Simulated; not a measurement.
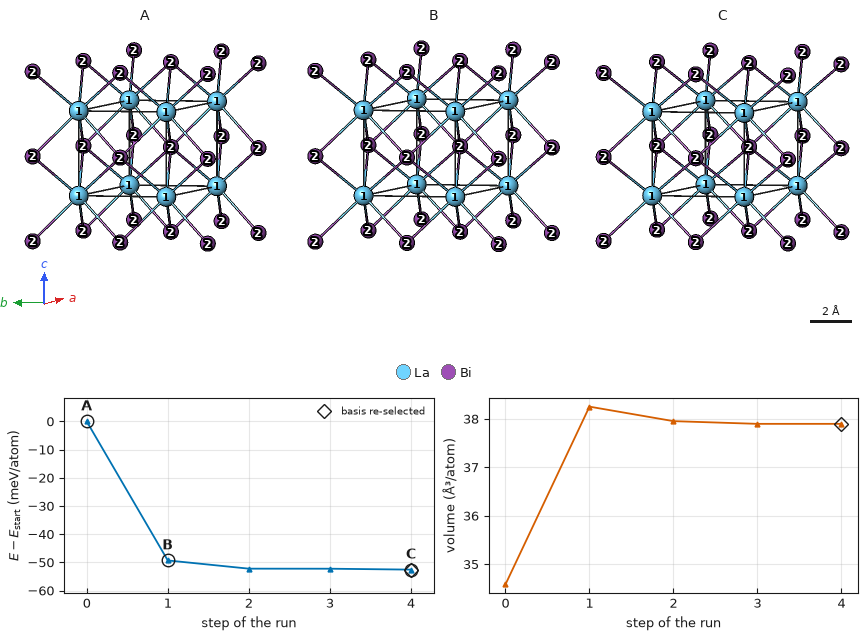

Frames of a relaxation of crystalline LaBi (built on the WC type), marked on the history of the run. A ball-and-stick model of the cell of the calculation, seen from a free direction.

Computed with DFT PBE, scalar-relativistic, plane waves, PAW. Set-up: plane-wave cutoff 420 eV; k-point mesh 10 × 10 × 8; occupations gaussian; smearing width 0.05 eV; no spin polarisation; cell and atoms relaxed; force threshold 0.01 eV/Å; at most 60 steps.

What happens along the run?

Answer. No atom moves by more than 0.005 Å relative to the cell. Cell: a = b 4.342 → 4.569 Å (+5.2 %), c 4.237 → 4.193 Å (−1.0 %). Volume +9.6 %. Among the contacts that change: La1–Bi2 3.282 → 3.369 Å. Among the angles between lasting bonds that change: La1–Bi2–La1 80.4° → 76.9°, Bi2–La1–Bi2 80.4° → 76.9°, Bi2–La1–Bi2 82.8° → 85.4°. The space group stays P-6m2 (No. 187). Over 3 accepted moves (4 points after the start) the energy falls by 52.5 meV per atom. All forces vanish by symmetry, so only the cell relaxes. The pressure goes from 4.24 to 0.00 GPa. The SCF was repeated once at an unchanged geometry on a basis and grid sized afresh for the cell, which shifted the energy by 0.3 meV per atom at most. Cost: 29 s on 2 threads of Arm Neoverse V2 (shared host), peak memory 0.45 GiB. From step 0 to 1: volume +10.6 %, energy −49.3 meV per atom. From step 1 to 4: volume −0.9 %, energy −3.3 meV per atom.
